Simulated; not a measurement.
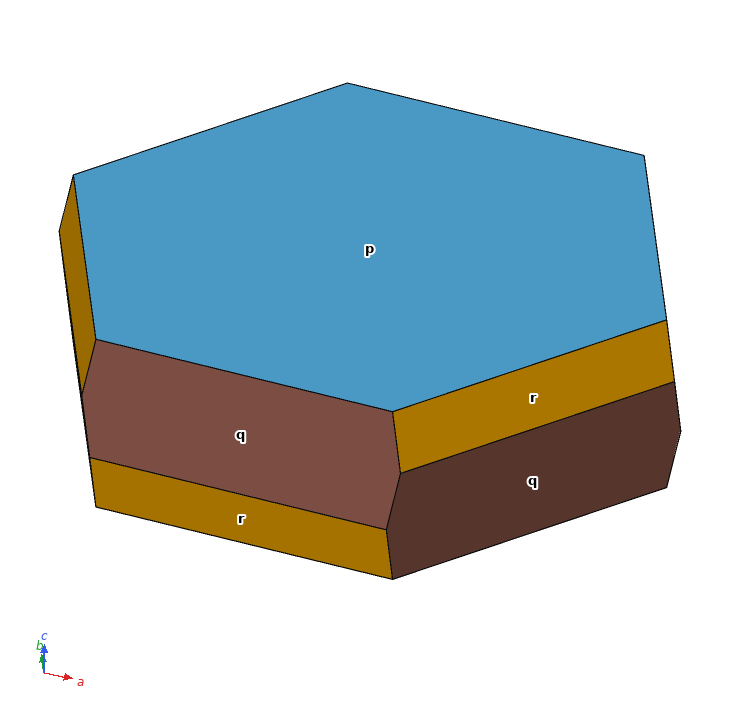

Crystal habit computed by the BFDH rule (growth rate of a face proportional to 1/d, systematic absences taken into account). This is a geometric estimate, not an energy calculation. Faces of one form share a colour. Cell of PaF2: space group R-3m (No. 166), a = 3.121 Å, b = 3.121 Å, c = 24.573 Å, α = 90.00°, β = 90.00°, γ = 120.00°. Origin: coordinates from a relaxation at fixed volume with DFT LDA, scalar-relativistic, plane waves, PAW; the starting structure was generated, so it need not be a known form of this composition. Forms under 0.4 % of the area are left out.

### Index the forms that can be seen.

blue (p): {003} (d = 8.19 Å, 59 % of the area); brown (q): {101} (d = 2.69 Å, 28 % of the area); yellow (r): {012} (d = 2.64 Å, 14 % of the area).

Time and hardware: the LDA fixed-volume relaxation behind this (3 atoms in its input) took 1.8 min on 4 threads of Arm Neoverse N1. The host was shared with other jobs. The program was a development build.
